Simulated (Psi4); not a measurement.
**AlNH3Cl3: single-point calculation**

- system: AlNH3Cl3, SMILES [NH3+][Al-]([Cl])([Cl])[Cl]
- method: PBE0/aug-cc-pVDZ, RKS (Psi4 1.11)

The geometry comes from this level: PBE0-D4/def2-TZVP.

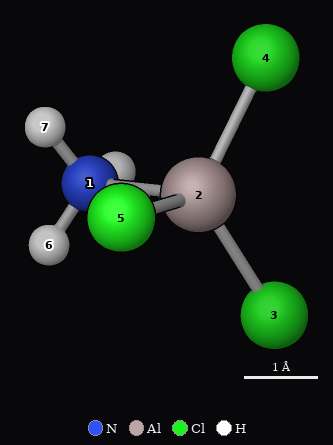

The input geometry (ball-and-stick view, seen at a tilt; atoms are numbered from 1 in the order of the input). Sticks mark near contacts. Bond lengths as drawn: Al–Cl 2.11 Å, Al–N 2.00 Å and H–N 1.02 Å.

Results in brief:

- outcome: converged
- total energy: −1679.251752 hartree
- basis functions: 158
- HOMO: −8.57 eV
- LUMO: −1.20 eV
- dipole moment: 6.19 D
- hardware: 1 thread of Intel Xeon @ 2.90GHz (Ice Lake), 64 GiB of memory available, shared host
- wall time: 17 s
- peak memory: 1.1 GiB

The input (calc.py):
```python
import psi4

psi4.set_memory('1600 MB')
psi4.set_num_threads(1)
psi4.core.set_output_file('run.log', False)

geom = psi4.geometry("""
0 1
N     -0.688700    -0.243700     0.686900
Al     0.690200     0.222000    -0.679800
Cl     2.132400    -1.278300    -0.324300
Cl    -0.431600     0.046500    -2.459600
Cl     1.204500     2.180300    -0.081700
H     -0.296800    -0.203400     1.623800
H     -1.472100     0.402400     0.644500
H     -1.045700    -1.183000     0.534400
symmetry c1
""")

psi4.set_options(dict(basis='aug-cc-pVDZ', reference='rks', scf_type='df', guess='sadno'))

result, w = psi4.energy('PBE0', return_wfn=True)
print(f'total energy {result:.8f} hartree = {result * 27.211386:.5f} eV')
```

Command:
```bash
python calc.py
```

Log:
```
=> Loading Basis Set <=

    Name: AUG-CC-PVDZ
    Role: ORBITAL
    Keyword: BASIS

         ---------------------------------------------------------
                                   SCF
                              RKS Reference
                        1 Threads,   1525 MiB Core
         ---------------------------------------------------------

  ==> Geometry <==

    Molecular point group: c1
    Full point group: C1

    Geometry (in Angstrom), charge = 0, multiplicity = 1:

       Center              X                  Y                   Z               Mass
    ------------   -----------------  -----------------  -----------------  -----------------
         N           -1.412182392870    -0.477079391247     1.399425291950    14.003074004430
         AL          -0.033282392870    -0.011379391247     0.032725291950    26.981538530000
         CL           1.408917607130    -1.511679391247     0.388225291950    34.968852682000
         CL          -1.155082392870    -0.186879391247    -1.747074708050    34.968852682000
         CL           0.481017607130     1.946920608753     0.630825291950    34.968852682000
         H           -1.020282392870    -0.436779391247     2.336325291950     1.007825032230
         H           -2.195582392870     0.169020608753     1.357025291950     1.007825032230
         H           -1.769182392870    -1.416379391247     1.246925291950     1.007825032230

  Running in c1 symmetry.

  Rotational constants: A =      0.05337  B =      0.05335  C =      0.03719 [cm^-1]
  Rotational constants: A =   1599.96001  B =   1599.24391  C =   1114.88897 [MHz]
  Nuclear repulsion =  420.704226816313280

  Charge       = 0
  Multiplicity = 1
  Electrons    = 74
  Nalpha       = 37
  Nbeta        = 37

  ==> Algorithm <==

  SCF Algorithm Type is DF.
  DIIS enabled.
  MOM disabled.
  Fractional occupation disabled.
  Guess Type is SADNO.
  Energy threshold   = 1.00e-06
  Density threshold  = 1.00e-06
  Integral threshold = 1.00e-12

  ==> Primary Basis <==

  Basis Set: AUG-CC-PVDZ
    Blend: AUG-CC-PVDZ
    Number of shells: 68
    Number of basis functions: 158
    Number of Cartesian functions: 168
    Spherical Harmonics?: true
    Max angular momentum: 2

  ==> DFT Potential <==

   => LibXC <=

    Version 7.1.2

   => Composite Functional: PBE0 <=

    PBE0 Hyb-GGA Exchange-Correlation Functional

    Deriv               =              1
    GGA                 =           TRUE
    Meta                =          FALSE

    Exchange Hybrid     =           TRUE
    MP2 Hybrid          =          FALSE

   => Exchange Functionals <=

    0.7500   Perdew, Burke & Ernzerhof

   => Exact (HF) Exchange <=

    0.2500               HF

   => Correlation Functionals <=

    1.0000   Perdew, Burke & Ernzerhof

   => LibXC Density Thresholds  <==

    XC_HYB_GGA_XC_PBEH:  1.00E-15

   => Molecular Quadrature <=

    Radial Scheme          =       TREUTLER
    Pruning Scheme         =           NONE
    Nuclear Scheme         =       TREUTLER

    Blocking Scheme        =         OCTREE
    BS radius alpha        =              1
    Pruning alpha          =              1
    Radial Points          =             75
    Spherical Points       =            302
    Total Points           =         173736
    Total Blocks           =           1405
    Max Points             =            255
    Max Functions          =            158
    Weights Tolerance      =       1.00E-15

   => Loading Basis Set <=

    Name: (AUG-CC-PVDZ AUX)
    Role: JKFIT
    Keyword: DF_BASIS_SCF

  ==> Integral Setup <==

  DFHelper Memory: AOs need 0.137 GiB; user supplied 0.410 GiB.
  SCF_SUBTYPE=INCORE selected. In-core MEM_DF algorithm will be used.
  Using in-core AOs.

  ==> MemDFJK: Density-Fitted J/K Matrices <==

    J tasked:                   Yes
    K tasked:                   Yes
    wK tasked:                   No
    Memory [MiB]:               419
    Algorithm:                 Core
    Schwarz Cutoff:           1E-12
    Mask sparsity (%):       0.0000
    Fitting Condition:        1E-10

   => Auxiliary Basis Set <=

  Basis Set: (AUG-CC-PVDZ AUX)
    Blend: AUG-CC-PVDZ-JKFIT
    Number of shells: 224
    Number of basis functions: 694
    Number of Cartesian functions: 806
    Spherical Harmonics?: true
    Max angular momentum: 3

  Cached 100.0% of DFT collocation blocks in 0.708 [GiB].

  Minimum eigenvalue in the overlap matrix is 3.1922528366E-04.
  Reciprocal condition number of the overlap matrix is 3.0514069036E-05.
    Using symmetric orthogonalization.

  ==> Pre-Iterations <==

   -------------------------------------------------------
    Irrep   Nso     Nmo     Nalpha   Nbeta   Ndocc  Nsocc
   -------------------------------------------------------
     A        158     158      37      37      37       0
   -------------------------------------------------------
    Total     158     158      37      37      37       0
   -------------------------------------------------------

  ==> Iterations <==

                           Total Energy        Delta E     RMS |[F,P]|

   @DF-RKS iter   1: -1678.17591048020790   -1.67818e+03   1.04805e-02 DIIS/ADIIS
   @DF-RKS iter   2: -1678.64705364902784   -4.71143e-01   6.74478e-03 DIIS/ADIIS
   @DF-RKS iter   3: -1679.07460056800187   -4.27547e-01   3.73140e-03 DIIS/ADIIS
   @DF-RKS iter   4: -1679.25061744664617   -1.76017e-01   3.01505e-04 DIIS/ADIIS
   @DF-RKS iter   5: -1679.25152787781576   -9.10431e-04   1.28504e-04 DIIS/ADIIS
   @DF-RKS iter   6: -1679.25173407252237   -2.06195e-04   3.71830e-05 DIIS
   @DF-RKS iter   7: -1679.25175128489900   -1.72124e-05   6.67886e-06 DIIS
   @DF-RKS iter   8: -1679.25175189629431   -6.11395e-07   9.24243e-07 DIIS
  Energy and wave function converged.

  ==> Post-Iterations <==

   Electrons on quadrature grid:
      Ntotal   =   74.0000106104 ; deviation = 1.061e-05

    Orbital Energies [Eh]
    ---------------------

    Doubly Occupied:

       1A   -101.694931     2A   -101.694911     3A   -101.694889
       4A    -56.239415     5A    -14.498770     6A     -9.511893
       7A     -9.511869     8A     -9.511846     9A     -7.242824
      10A     -7.242807    11A     -7.242796    12A     -7.238852
      13A     -7.238831    14A     -7.238806    15A     -7.238557
      16A     -7.238535    17A     -7.238507    18A     -4.244832
      19A     -2.775561    20A     -2.774760    21A     -2.774757
      22A     -1.004049    23A     -0.834633    24A     -0.818767
      25A     -0.818734    26A     -0.594817    27A     -0.594800
      28A     -0.504359    29A     -0.420078    30A     -0.386918
      31A     -0.386888    32A     -0.339438    33A     -0.339067
      34A     -0.339058    35A     -0.329100    36A     -0.329074
      37A     -0.314802

    Virtual:

      38A     -0.044160    39A      0.006753    40A      0.006755
      41A      0.006975    42A      0.033557    43A      0.033559
      44A      0.037482    45A      0.049264    46A      0.070418
      47A      0.072525    48A      0.072546    49A      0.076292
      50A      0.081702    51A      0.081732    52A      0.110531
      53A      0.111673    54A      0.111687    55A      0.115268
      56A      0.115270    57A      0.126179    58A      0.126185
      59A      0.135819    60A      0.135829    61A      0.137981
      62A      0.138018    63A      0.144564    64A      0.161139
      65A      0.161201    66A      0.179196    67A      0.213605
      68A      0.227141    69A      0.227174    70A      0.269762
      71A      0.269774    72A      0.301286    73A      0.301300
      74A      0.312628    75A      0.319086    76A      0.319089
      77A      0.321872    78A      0.335662    79A      0.335695
      80A      0.352076    81A      0.362484    82A      0.375616
      83A      0.375635    84A      0.402193    85A      0.402225
      86A      0.414948    87A      0.430521    88A      0.450762
      89A      0.450769    90A      0.458274    91A      0.476000
      92A      0.476061    93A      0.476148    94A      0.505013
      95A      0.522973    96A      0.522985    97A      0.547394
      98A      0.563561    99A      0.563604   100A      0.631912
     101A      0.633772   102A      0.633827   103A      0.667522
     104A      0.667568   105A      0.723092   106A      0.749099
     107A      0.749124   108A      0.787309   109A      0.797841
     110A      0.797864   111A      0.848360   112A      0.848428
     113A      0.850481   114A      0.932907   115A      0.932969
     116A      0.949577   117A      0.975833   118A      0.989800
     119A      0.989848   120A      1.018544   121A      1.068046
     122A      1.068069   123A      1.206468   124A      1.216186
     125A      1.216278   126A      1.222135   127A      1.231396
     128A      1.231554   129A      1.269426   130A      1.269429
     131A      1.277428   132A      1.282897   133A      1.282935
     134A      1.302539   135A      1.302651   136A      1.336375
     137A      1.346070   138A      1.458264   139A      1.475621
     140A      1.475710   141A      1.542553   142A      1.609525
     143A      1.698118   144A      1.698171   145A      1.848034
     146A      1.868978   147A      1.869013   148A      2.034105
     149A      2.034132   150A      2.061768   151A      2.081055
     152A      2.081069   153A      2.418654   154A      2.517152
     155A      2.517170   156A      2.734674   157A      3.123835
     158A      3.123840

    Final Occupation by Irrep:
              A
    DOCC [    37 ]
    NA   [    37 ]
    NB   [    37 ]

  @DF-RKS Final Energy: -1679.25175189629431

   => Energetics <=

    Nuclear Repulsion Energy =            420.7042268163132803
    One-Electron Energy =               -3159.7195633292349157
    Two-Electron Energy =                1143.5889339499503876
    DFT Exchange-Correlation Energy =     -83.8253493333228761
    Empirical Dispersion Energy =           0.0000000000000000
    VV10 Nonlocal Energy =                  0.0000000000000000
    Total Energy =                      -1679.2517518962943086

Computation Completed

Properties will be evaluated at   0.000000,   0.000000,   0.000000 [a0]

Properties computed using the SCF density matrix

 Multipole Moments:

 ------------------------------------------------------------------------------------
     Multipole            Electronic (a.u.)      Nuclear  (a.u.)        Total (a.u.)
 ------------------------------------------------------------------------------------

 L = 1.  Multiply by 2.5417464519 to convert [e a0] to [Debye]
 Dipole X            :          3.6283756           -5.3110697           -1.6826941
 Dipole Y            :          1.2254625           -1.7942476           -0.5687851
 Dipole Z            :         -3.5965020            5.2634005            1.6668986
 Magnitude           :                                                    2.4358832

 ------------------------------------------------------------------------------------

	total time  =         15 seconds =       0.25 minutes
```

Standard output:
```
total energy -1679.25175190 hartree = -45694.76761 eV
```

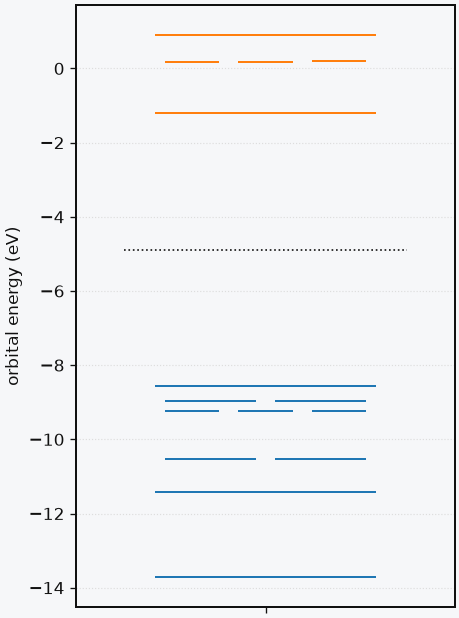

Orbital energies near the frontier; the dotted line parts filled from empty levels, and levels within 0.02 eV of each other stand side by side. Highest filled −8.57 eV, lowest empty −1.20 eV, 7.37 eV apart.
